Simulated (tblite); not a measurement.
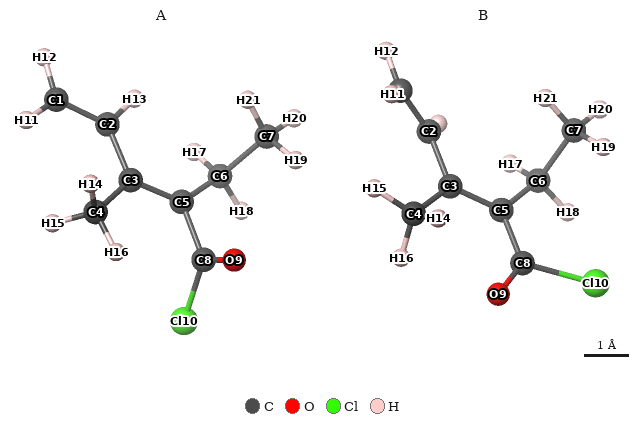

Two geometries of C$_{8}$H$_{11}$ClO, drawn at one scale. One is the start of a relaxation, the other its converged end. Style: ball-and-stick. Shown at a tilt.

These are results of GFN2-xTB geometry optimisation, gas phase in tblite, not measurements. 

**Which of the two is the end point?**

Structure B is the relaxed one. After 229 geometry steps the energy has fallen by 8.02 kcal/mol. Cl10 moves most after the best rigid fit: 2.30 Å. By element the largest moves are Cl 2.30 Å, O 1.55 Å, H 1.25 Å, C 0.56 Å. Near-neighbour distances that change, for instance: C5–C8 1.506 → 1.452 Å, C8–Cl10 1.746 → 1.793 Å, C8–O9 1.223 → 1.194 Å, C1–C2 1.353 → 1.329 Å. Bond angles that change, for instance: C5–C8–O9 118.2° → 128.9°, O9–C8–Cl10 125.6° → 116.3°, C6–C5–C8 112.9° → 119.5°. Groups turn about C5–C8 by about 95°, C3–C4 by about 60°, C2–C3 by about 40°.

Cost: the GFN2-xTB geometry optimisation behind this (21 atoms in its input) took 2.2 s on one thread of Arm Neoverse V1, with a peak memory of 0.18 GiB. The host was shared with other jobs.
